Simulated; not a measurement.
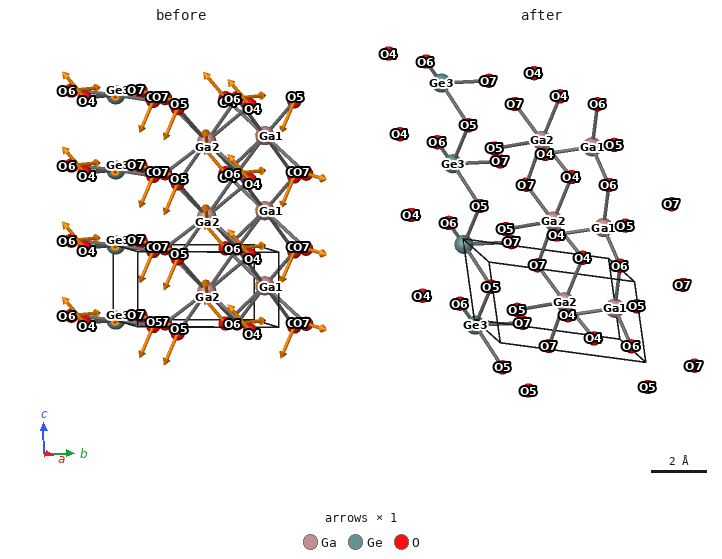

The structure of a crystal of Ga₂GeO₄ (built on the K2PdCl4-123 type type) before (left) and after (right) a relaxation, at one scale. The orange arrows give the displacements (the part carried along by the change of the cell is left out), at their true length.

The picture is a ball-and-stick view of the cell of the calculation, repeated 1 × 1 × 3 with one cell outlined, seen from a free direction.

Case: shaken.

Level of theory: DFT, PBEsol, plane waves, PAW.

The input:
```yaml
crystal:
  lattice:
    - [5.3111030949, -0.0184249478, -0.0017323711]
    - [-0.0184249478, 5.2957860383, -0.0322746976]
    - [-0.0009159985, -0.0170653816, 2.7772249665]
  atoms:
    - { symbol: Ga, position: [0.4793132331, -0.0089637103, 0.5021570485] }
    - { symbol: Ga, position: [-0.0153989004, 0.4914401459, 0.4718129367] }
    - { symbol: Ge, position: [0.0141626256, 0.0148965, -0.0062928676] }
    - { symbol: O, position: [0.2380772721, 0.7546439888, -0.0241962885] }
    - { symbol: O, position: [0.2402114577, 0.2412131817, -0.0619931309] }
    - { symbol: O, position: [0.7377378192, 0.7488657479, 0.0248520145] }
    - { symbol: O, position: [0.7652385316, 0.2336705471, 0.025116413] }
kpoints:
  mp_grid: { grid: [4, 4, 6] }
hamiltonian:
  xc: pbesol
scf:
  occupations: { method: fermi_dirac, width: 0.05 }
relax:
  f_tol: 0.01
  cell: {}
  max_steps: 120
```

Run as
```bash
dft run input.yaml --threads 4 --pin off --max-ram 4608MiB --backend cpu --events-out ev --progress --plain --runs-dir out
```

Question: Summarise the run.

Answer: Over 47 accepted moves (56 points after the start) the energy falls by 794 meV per atom. The largest force component goes from 4.6 to 0.0079 eV/Å. Pressure: 6.16 GPa at the start and −0.01 GPa at the end. The line search rejected the trial steps at points 18, 28, 34, 46 of the run, counted from 0. At 5 points the geometry stayed and the basis and grid were re-selected for the new cell (energy shift of 46.3 meV per atom at most each time). O6 moves most relative to the cell: 1.51 Å along [−2 3 1]. By element the largest moves are O 1.51 Å, Ga 0.85 Å, Ge 0.43 Å. The drawn cell changes as follows: a 5.311 → 6.117 Å (+15.2 %), b 5.296 → 5.532 Å (+4.5 %), c 2.777 → 3.011 Å (+8.4 %), α 90.7° → 105.1°, β 90.0° → 100.5°, γ 90.4° → 91.2°; the volume changes by +23.5 %. Some distances before and after: Ga2–O6 2.277 → 4.590 Å, Ga1–O7 2.394 → 4.349 Å, Ga2–O6 (another image) 2.432 → 4.328 Å, Ge3–O4 1.827 → 3.248 Å. New near contacts form, among them: Ge3–O5 (3.11 → 1.99 Å). Near contacts open, among them: Ga1–O4 (2.23 → 3.53 Å), Ga2–O6 (2.28 → 4.59 Å), Ge3–O4 (1.83 → 3.25 Å). Bond angles that change, for instance: O5–Ga1–O6 176.8° → 111.6°, Ga1–O6–Ge3 94.2° → 147.2°, Ga1–O4–Ga2 176.3° → 125.4°. The space group stays P1 (No. 1).

The PBEsol relaxation behind this (7 atoms in its input) took 4.2 min on 4 threads of Arm Neoverse V2, with a peak memory of 0.5 GiB. The host was shared, so the time is rough. The program was a development build.
